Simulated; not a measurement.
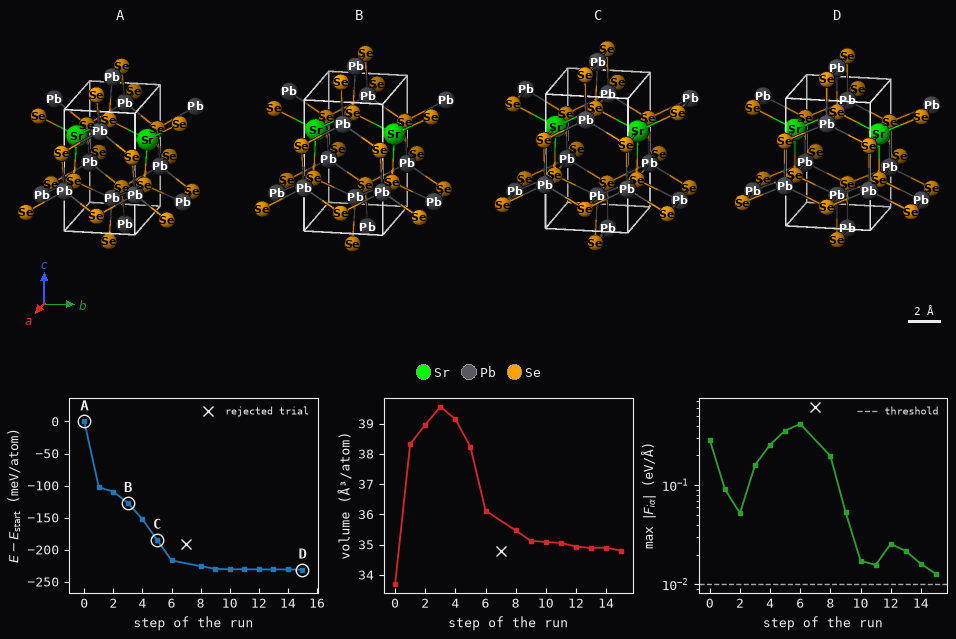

Frames of a relaxation of crystalline SrPb3Se4 (built on the MgZn3S4-6 type type), marked on the history of the run. Style: ball-and-stick. Shown: the cell of the calculation, slightly off an axis.

Level of theory: DFT, PBEsol, plane waves, PAW.

The input:
```yaml
crystal:
  lattice:
    - [7.46588357, 0.0, 0.0]
    - [0.0, 4.55889118, 0.0]
    - [-0.00623451, 0.0, 7.91643801]
  atoms:
    - { symbol: Sr, position: [0.50036641, 0.0, 0.66653901] }
    - { symbol: Pb, position: [0.49957969, 0.5, 0.16671346] }
    - { symbol: Pb, position: [0.99926586, 0.5, 0.83652454] }
    - { symbol: Pb, position: [0.998685, 0.0, 0.32979588] }
    - { symbol: Se, position: [0.11304079, 0.0, 0.66541794] }
    - { symbol: Se, position: [0.12705943, 0.5, 0.16742999] }
    - { symbol: Se, position: [0.63032256, 0.5, 0.84347132] }
    - { symbol: Se, position: [0.62767926, 0.0, 0.32410885] }
kpoints:
  mp_grid: { grid: [4, 6, 4] }
hamiltonian:
  xc: pbesol
scf:
  occupations: { method: fermi_dirac, width: 0.03 }
relax:
  f_tol: 0.01
  cell: {}
  max_steps: 120
output:
  write_density: true
  write_potential: true
  elf: true
  volumetric_format: npy
```

Run as
```bash
dft run input.yaml --threads 4 --pin off --max-ram 4608MiB --backend cpu --events-out ev --progress --plain --runs-dir out
```

### What happens along the run?

The run was cut off at its time limit before the relaxation converged, so the last structure is only a point on the way. The largest move relative to the cell is that of Se7, 0.45 Å roughly along [−3 0 −1]. Largest moves by element: Se 0.45 Å, Pb 0.41 Å, Sr 0.39 Å. The volume changes by +3.3 %, with a 7.466 → 6.136 Å (−17.8 %), b 4.559 → 5.449 Å (+19.5 %), c 7.916 → 8.326 Å (+5.2 %). Near-neighbour distances that change, for instance: Pb3–Se7 4.712 → 3.040 Å, Pb4–Se8 4.696 → 3.039 Å, Pb2–Se6 4.685 → 3.051 Å, Sr1–Se5 4.574 → 3.069 Å. New near contacts form, among them: Pb2–Se6 (4.68 → 3.05 Å), Pb3–Se7 (4.71 → 3.04 Å), Pb4–Se8 (4.70 → 3.04 Å), Sr1–Se5 (4.57 → 3.07 Å). Among the angles between lasting bonds that change: Se7–Sr1–Se7 106.5° → 130.2°, Sr1–Se7–Sr1 106.5° → 130.2°, Pb2–Se8–Pb2 110.9° → 133.6°. The space group stays Pm (No. 6). Over 14 accepted moves (15 points after the start) the energy falls by 231 meV per atom. The largest force component goes from 0.29 to 0.013 eV/Å. Pressure: 6.80 GPa at the start and 0.01 GPa at the end. The line search rejected the trial step at point 7 of the run, counted from 0. Cost: 5.8 min on 4 threads of Arm Neoverse V2, with other jobs on the host, peak memory 1 GiB. From step 0 to 3: Se6 moves most (0.19 Å), volume +17.5 %, energy −127 meV per atom. From step 3 to 5: Sr and Se atoms move most (0.17 Å), volume −3.4 %, energy −57.4 meV per atom. From step 5 to 15: Se7 moves most (0.32 Å), volume −9.0 %, energy −46.4 meV per atom.

| step | E − E(0), meV/atom | largest force component, eV/Å | pressure, GPa | volume, Å³/atom | note |
| --- | --- | --- | --- | --- | --- |
| 0 | 0.00 | 0.2855 | 6.80 | 33.681 |  |
| 1 | -102.78 | 0.0912 | 0.71 | 38.326 |  |
| 2 | -109.52 | 0.0523 | 0.05 | 38.957 |  |
| 3 | -127.30 | 0.1597 | -1.00 | 39.560 |  |
| 4 | -152.46 | 0.2566 | -1.50 | 39.144 |  |
| 5 | -184.68 | 0.3559 | -1.67 | 38.228 |  |
| 6 | -216.80 | 0.4152 | -0.31 | 36.124 |  |
| 7 | -190.73 | 0.6204 | 1.61 | 34.778 | rejected |
| 8 | -225.70 | 0.1973 | 0.01 | 35.468 |  |
| 9 | -229.86 | 0.0540 | 0.04 | 35.126 |  |
| 10 | -230.54 | 0.0173 | -0.04 | 35.085 |  |
| 11 | -230.61 | 0.0157 | -0.04 | 35.053 |  |
| 12 | -230.69 | 0.0256 | 0.06 | 34.935 |  |
| 13 | -230.81 | 0.0218 | 0.06 | 34.886 |  |
| 14 | -230.89 | 0.0161 | -0.01 | 34.896 |  |
| 15 | -231.11 | 0.0127 | 0.01 | 34.798 |  |
